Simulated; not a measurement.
System: CdF₂, space group Fm-3m (No. 225) (cell built by us, not taken from a database).

Input of the run:
```
crystal:
  lattice:
    - [0.0, 2.6941776783, 2.6941776783]
    - [2.6941776783, 0.0, 2.6941776783]
    - [2.6941776783, 2.6941776783, 0.0]
  atoms:
    - { symbol: Cd, position: [0.0, 0.0, 0.0] }
    - { symbol: F, position: [0.25, 0.25, 0.25] }
    - { symbol: F, position: [0.75, 0.75, 0.75] }
kpoints:
  mp_grid: { grid: [6, 6, 6] }
hamiltonian:
  xc: r2scan
scf:
  occupations: { method: fixed }
dielectric: {}
```

Launched with:
```bash
dft run input.yaml --threads 2 --pin off --max-ram 2211MiB --backend cpu --events-out ev --progress --plain --runs-dir out
```

How it was computed, with an electronic-structure code: Born effective charges by linear response at the zone centre, in units of the proton charge, Cartesian axes of the given cell; DFT, r2SCAN, plane waves, PAW. Level: r2SCAN, no spin polarisation.

- periodic directions: 3
- potentials: PAW
- wave cutoff: 500 eV
- k mesh: 6×6×6

Describe the result: the mean Born effective charge of each atom. The cases: Cd; F 1; F 2.

The largest in size is that of Cd, 2.44 e, and the charges add up to 0.00 e. The charges are isotropic.

```csv
atom,mean Born effective charge (e)
Cd,2.443
F 1,-1.221
F 2,-1.221
```

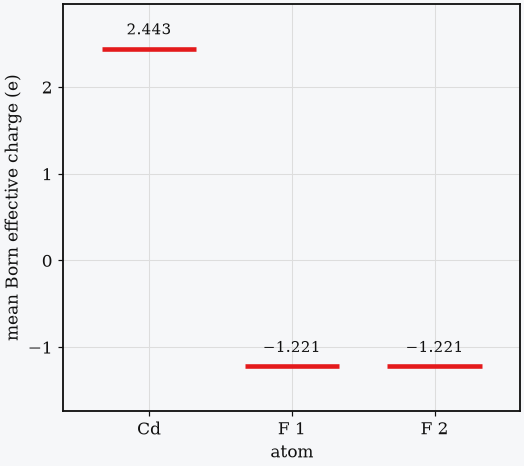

The run behind this (3 atoms in its input) needed 72 s on 2 threads of Arm Neoverse N1, with a peak memory of 0.71 GiB. The host was shared, so the time is rough. The program was a development build.
